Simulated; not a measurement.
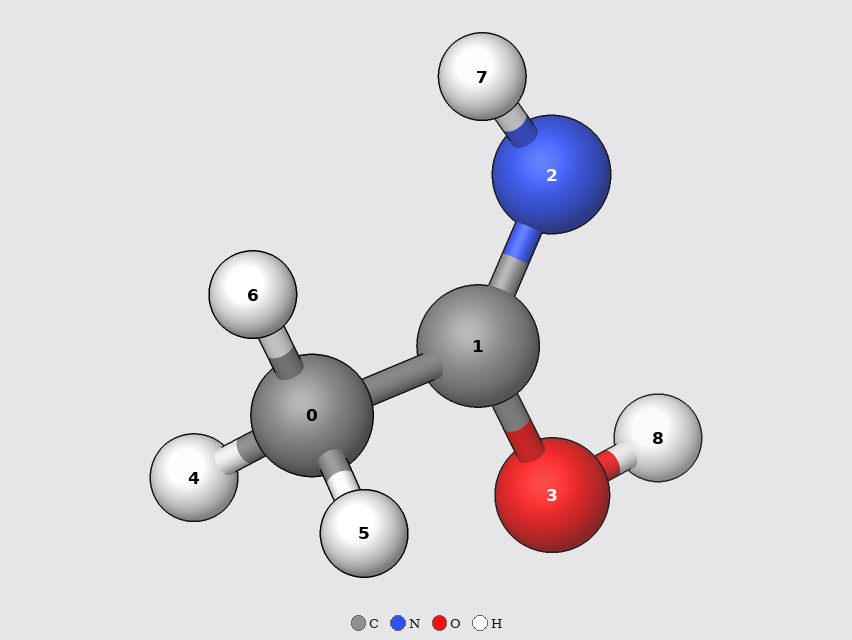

The structure as it stands in the input. Atoms are numbered from 0, in the order of the input.

Input file:

```yaml
crystal:
  periodic: [false, false, false]
  atoms:
    - {symbol: C, position_ang: [0.079451, 0.706682, -0.760317]}
    - {symbol: C, position_ang: [-0.076088, -0.293570, 0.337003]}
    - {symbol: N, position_ang: [0.749996, -1.151809, 0.758126]}
    - {symbol: O, position_ang: [-1.290979, -0.208779, 0.909636]}
    - {symbol: H, position_ang: [-0.686538, 0.543091, -1.521366]}
    - {symbol: H, position_ang: [-0.066322, 1.714579, -0.365939]}
    - {symbol: H, position_ang: [1.064190, 0.636948, -1.218351]}
    - {symbol: H, position_ang: [1.622116, -1.109447, 0.242415]}
    - {symbol: H, position_ang: [-1.307327, -0.883994, 1.601794]}
basis:
  gaussian: {orbitals: def2-SVP}
hamiltonian: {xc: {name: r2SCAN}}
md: {timestep: 1 fs, n_steps: 20, ensemble: nvt_langevin, temperature: 500, initial_velocities: maxwell_boltzmann, friction: 0.01, seed: 824}
```

Command:

```sh
dft run in.yaml --threads 2 --pin off --events-out ev --progress --plain --max-ram 4352MiB
```

Output (its end):

```
mean field -5684.82907385 eV, -208.9136151483 hartree, gradient 2.6e-5 eV, S^2 0.000000; 1 other end points of the search recorded, 0 dependent functions left out
the calculation of the forces begins
reference -5684.82908167 eV, -208.9136154360 hartree; 16, 16 occupied and 65, 65 virtual orbitals, 921 factors
md step    20: t =    20.00 fs  T =   232.3 K  F+E_penalty+E_count = -5684.82907385 eV  E_kin = 0.270259 eV  (29 SCF iters)
Total energy: -5684.82908167 eV, -208.9136154360 hartree
Atom 0 at     0.121057     0.786713    -0.787534 Å, force     0.164634    -0.524237    -0.132929 eV/Å
Atom 1 at    -0.082142    -0.266716     0.334127 Å, force    -0.063590     1.110900    -0.505575 eV/Å
Atom 2 at     0.745730    -1.139113     0.716781 Å, force    -0.243749    -0.624936     0.482466 eV/Å
Atom 3 at    -1.249580    -0.230242     1.009102 Å, force    -0.388515     1.828707    -1.618593 eV/Å
Atom 4 at    -0.697470     0.782564    -1.534196 Å, force     0.125210    -0.575005     0.047503 eV/Å
Atom 5 at     0.033169     1.832204    -0.450509 Å, force     0.354246    -0.094549     0.544274 eV/Å
Atom 6 at     1.120859     0.636442    -1.323398 Å, force    -1.238184     0.146320     0.747117 eV/Å
Atom 7 at     1.562756    -1.107955     0.156164 Å, force     1.291638    -0.044459    -0.705401 eV/Å
Atom 8 at    -1.191281    -0.997895     1.553532 Å, force    -0.001690    -1.222741     1.141138 eV/Å
Dipole moment:     0.078233     0.179608    -0.285721 e Å
```

Self-consistency was reached.

The run behind this (9 atoms in its input) took 41 s (wall time) on 2 threads of Arm Neoverse V1. The host was shared with other jobs. The program was a development build.
